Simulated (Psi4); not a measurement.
# C4H6F8O3Ru (SMILES [OH2]->[Ru]12(<-[OH2])(<-[OH2])(<-[C](F)(F)=[C]->1(F)F)<-[C](F)(F)=[C]->2(F)F): UHF-D3(BJ)/def2-SVP (density fitting, core potential)

What is the energy difference between two shapes of C4H6F8O3Ru at UHF-D3(BJ)/def2-SVP (density fitting, core potential)? 

Program for the calculation: Psi4 1.11.

2 further runs of the same task are left out: 1 that didn't finish, 1 set aside as unsound or not needed.

### 1 The system as given

C4H6F8O3Ru has 22 atoms, charge 0, and is taken as a singlet. SMILES: `[OH2]->[Ru]12(<-[OH2])(<-[OH2])(<-[C](F)(F)=[C]->1(F)F)<-[C](F)(F)=[C]->2(F)F`. Geometry: a GFN2-xTB relaxation, a rough one for these elements and not checked as a minimum. This is one conformer, not always the lowest.

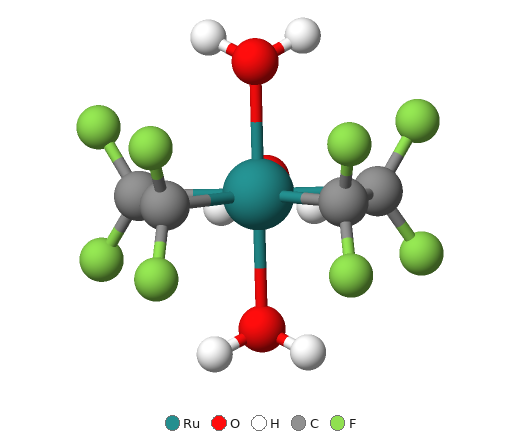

The structure, seen from a chosen angle (ruthenium teal, oxygen red, hydrogen white, carbon grey, fluorine green).

### 2 A single-point energy at UHF-D3(BJ)/def2-SVP (density fitting, core potential)

Input file c4h6f8o3ru_ase.py:

```python
import numpy as np
from ase.calculators.psi4 import Psi4
from ase import Atoms

atoms = Atoms(['Ru', 'O', 'H', 'H', 'O', 'H', 'H', 'O', 'H', 'H', 'C', 'F', 'F', 'C', 'F', 'F', 'C', 'F', 'F', 'C', 'F', 'F'], positions=[
    [-0.007920, 0.080350, -0.032230],
    [0.198890, -1.951800, -0.998540],
    [-0.523020, -2.542400, -0.734650],
    [1.024970, -2.384980, -0.735290],
    [-0.212350, 2.104720, 0.843930],
    [-1.048450, 2.535600, 0.616220],
    [0.514720, 2.696850, 0.604590],
    [-0.087470, 1.066280, -2.219920],
    [-0.822080, 0.639160, -2.674640],
    [0.723310, 0.791710, -2.662790],
    [1.521320, -0.336040, 1.192180],
    [1.784850, -1.661230, 1.363620],
    [1.618360, 0.301870, 2.368950],
    [1.969930, 0.286690, -0.021380],
    [2.729500, -0.465070, -0.882310],
    [2.519860, 1.537070, 0.057320],
    [-1.443160, -0.627870, 1.171550],
    [-1.678420, -0.022360, 2.346170],
    [-1.446650, -1.979110, 1.341260],
    [-1.988160, -0.102050, -0.048540],
    [-2.771590, 1.017690, 0.023020],
    [-2.576440, -0.985070, -0.918530],
])
calc = Psi4(atoms=atoms, method='hf-d3bj2b', basis='def2-SVP', memory='3300MB', num_threads=1, charge=0, multiplicity=1, label='c4h6f8o3ru', reference='uhf')
calc.psi4.set_options({'scf_type': 'df'})
atoms.calc = calc

print(f'energy: {atoms.get_potential_energy():.6f} eV')
```

The run is started by

```console
$ python c4h6f8o3ru_ase.py
```

c4h6f8o3ru.dat:

```text
[...]
    !!!  WARNING: ECP capability is in beta. Please check occupations closely.  !!!
[...]
  Running in c1 symmetry.
[...]
  Nuclear repulsion = 1669.213451318432590
[...]
  Multiplicity = 1
[...]
  Nalpha       = 71
  Nbeta        = 71
[...]
    Number of basis functions: 271
[...]
   @DF-UHF iter   1: -1267.80379779618374   -1.65106e+00   3.66765e-03 DIIS/ADIIS
[...]
   @DF-UHF iter  12: -1268.25461308889089   -5.31622e-07   6.79476e-07 DIIS
[...]
   @S^2 Observed:               -2.842170943E-14
[...]
    Orbital Energies [Eh]
    ---------------------
    Alpha Occupied:
       1A    -26.309360     2A    -26.309321     3A    -26.308052
       4A    -26.307909     5A    -26.307629     6A    -26.307399
       7A    -26.302480     8A    -26.302398     9A    -20.638297
      10A    -20.637326    11A    -20.636250    12A    -11.398256
      13A    -11.398233    14A    -11.376400    15A    -11.376341
      16A     -3.586574    17A     -2.290237    18A     -2.269830
      19A     -2.268507    20A     -1.642586    21A     -1.641081
      22A     -1.625607    23A     -1.625088    24A     -1.580436
      25A     -1.579919    26A     -1.570098    27A     -1.569711
      28A     -1.402225    29A     -1.399653    30A     -1.397925
      31A     -1.049860    32A     -1.028189    33A     -0.865443
      34A     -0.863516    35A     -0.811496    36A     -0.805831
[...]
  @DF-UHF Final Energy: -1268.25461308889089
   => Energetics <=
    Nuclear Repulsion Energy =           1669.2134513184325897
    One-Electron Energy =               -5127.9867771393783187
    Two-Electron Energy =                2190.6699555133941431
    Total Energy =                      -1268.2546130888908920
  UHF NO Occupations:
  HONO-2 :   69  A 2.0000000
  HONO-1 :   70  A 2.0000000
[...]
 Multipole Moments:
 ------------------------------------------------------------------------------------
     Multipole            Electronic (a.u.)      Nuclear  (a.u.)        Total (a.u.)
 ------------------------------------------------------------------------------------
 L = 1.  Multiply by 2.5417464519 to convert [e a0] to [Debye]
 Dipole X            :         -0.5662670            0.5318104           -0.0344566
 Dipole Y            :          6.4119762           -5.8943727            0.5176036
 Dipole Z            :        -10.7597864            8.4797872           -2.2799992
 Magnitude           :                                                    2.3382680
[...]
```

Standard output:

```text
energy: -34510.965854 eV
```

Wall time 39 s (1 thread of Intel Xeon Platinum 8259CL at 2.50GHz (Skylake/Cascade Lake), shared host); peak memory 1.3 GiB.

### 3 The distorted shape, same level

Input file c4h6f8o3ru.xyz:

```xyz
22
C4H6F8O3Ru
Ru    -0.032438     0.150015    -0.090762
O      0.220460    -1.948868    -0.921850
H     -0.562750    -2.510853    -0.696272
H      1.058455    -2.389149    -0.682340
O     -0.238218     2.116731     0.822595
H     -1.036093     2.432758     0.635740
H      0.492074     2.698333     0.582258
O     -0.017831     1.018869    -2.140584
H     -0.774253     0.646388    -2.631492
H      0.703732     0.771556    -2.634334
C      1.554293    -0.302689     1.198216
F      1.807573    -1.634776     1.339207
F      1.749330     0.338513     2.339029
C      1.938219     0.245759     0.062025
F      2.732209    -0.437123    -0.880101
F      2.525890     1.549979     0.046326
C     -1.430071    -0.668035     1.256159
F     -1.743229    -0.049465     2.336790
F     -1.346960    -1.924074     1.348220
C     -1.969675    -0.095121    -0.053070
F     -2.797639     1.060314    -0.046033
F     -2.529297    -1.002394    -0.917162
```

Input file calc.py:

```python
import psi4

psi4.set_memory(3300000000)
psi4.set_num_threads(1)
psi4.core.set_output_file('c4h6f8o3ru.out', False)

with open('c4h6f8o3ru.xyz') as f:
    atoms = ''.join(f.readlines()[2:])
mol = psi4.geometry('0 1\n' + atoms + 'symmetry c1')

psi4.set_options({
    'basis': 'def2-SVP',
    'reference': 'uhf',
    'scf_type': 'df',
})

e = psi4.energy('hf-d3bj2b')
print('E =', round(e, 9))
```

The run is started by

```console
$ python calc.py
```

c4h6f8o3ru.out:

```text
[...]
    !!!  WARNING: ECP capability is in beta. Please check occupations closely.  !!!
[...]
  Running in c1 symmetry.
[...]
  Nuclear repulsion = 1675.000838927729319
[...]
  Multiplicity = 1
[...]
  Nalpha       = 71
  Nbeta        = 71
[...]
    Number of basis functions: 271
[...]
   @DF-UHF iter   1: -1267.74888350404967   -1.40360e+00   3.63930e-03 DIIS/ADIIS
[...]
   @DF-UHF iter  13: -1268.20174473520137   -5.81547e-07   6.17476e-07 DIIS
[...]
   @S^2 Observed:                2.273736754E-13
[...]
    Orbital Energies [Eh]
    ---------------------
    Alpha Occupied:
       1A    -26.333513     2A    -26.318518     3A    -26.318090
       4A    -26.314656     5A    -26.298640     6A    -26.297063
       7A    -26.292544     8A    -26.287457     9A    -20.641407
      10A    -20.631334    11A    -20.626419    12A    -11.408842
      13A    -11.405049    14A    -11.373966    15A    -11.363181
      16A     -3.573186    17A     -2.275009    18A     -2.257408
      19A     -2.256071    20A     -1.695311    21A     -1.655274
      22A     -1.621712    23A     -1.607405    24A     -1.602917
      25A     -1.592284    26A     -1.549125    27A     -1.544670
      28A     -1.424248    29A     -1.420142    30A     -1.384345
      31A     -1.085894    32A     -1.005037    33A     -0.885803
      34A     -0.861405    35A     -0.832554    36A     -0.815608
[...]
  @DF-UHF Final Energy: -1268.20174473520137
   => Energetics <=
    Nuclear Repulsion Energy =           1675.0008389277293190
    One-Electron Energy =               -5139.3439950324527672
    Two-Electron Energy =                2196.2947781663037858
    Total Energy =                      -1268.2017447352016006
  UHF NO Occupations:
  HONO-2 :   69  A 2.0000000
  HONO-1 :   70  A 2.0000000
[...]
 Multipole Moments:
 ------------------------------------------------------------------------------------
     Multipole            Electronic (a.u.)      Nuclear  (a.u.)        Total (a.u.)
 ------------------------------------------------------------------------------------
 L = 1.  Multiply by 2.5417464519 to convert [e a0] to [Debye]
 Dipole X            :         -2.6183130            2.5487342           -0.0695788
 Dipole Y            :          9.1434705           -9.0094123            0.1340581
 Dipole Z            :        -13.7090665           11.8307027           -1.8783638
 Magnitude           :                                                    1.8844265
[...]
```

The script printed:

```text
E = -1268.201744735
```

Wall time 41 s (1 thread of Intel Xeon Platinum 8259CL at 2.50GHz (Skylake/Cascade Lake), shared host); peak memory 1.3 GiB.

### 4 Outcome

Level: UHF-D3(BJ)/def2-SVP (density fitting, core potential).

| quantity | value |
| --- | --- |
| first shape: total energy | -1268.25461 Eh |
| first shape: dipole moment | 5.94 D |
| first shape: HOMO energy | -9.85 eV |
| first shape: LUMO energy | 2.45 eV |
| first shape: HOMO–LUMO gap | 12.30 eV |
| first shape: dispersion energy | -397.09 kJ/mol |
| distorted shape: total energy | -1268.20174 Eh |
| distorted shape: dipole moment | 4.79 D |
| distorted shape: HOMO energy | -9.45 eV |
| distorted shape: LUMO energy | 2.71 eV |
| distorted shape: HOMO–LUMO gap | 12.16 eV |
| distorted shape: dispersion energy | -402.66 kJ/mol |
| energy change with the atoms displaced | 1.439 eV |

In words: With the atoms displaced the energy rises by 1.44 eV (33 kcal/mol). The first shape isn't relaxed at this level, so the change isn't measured from a minimum.
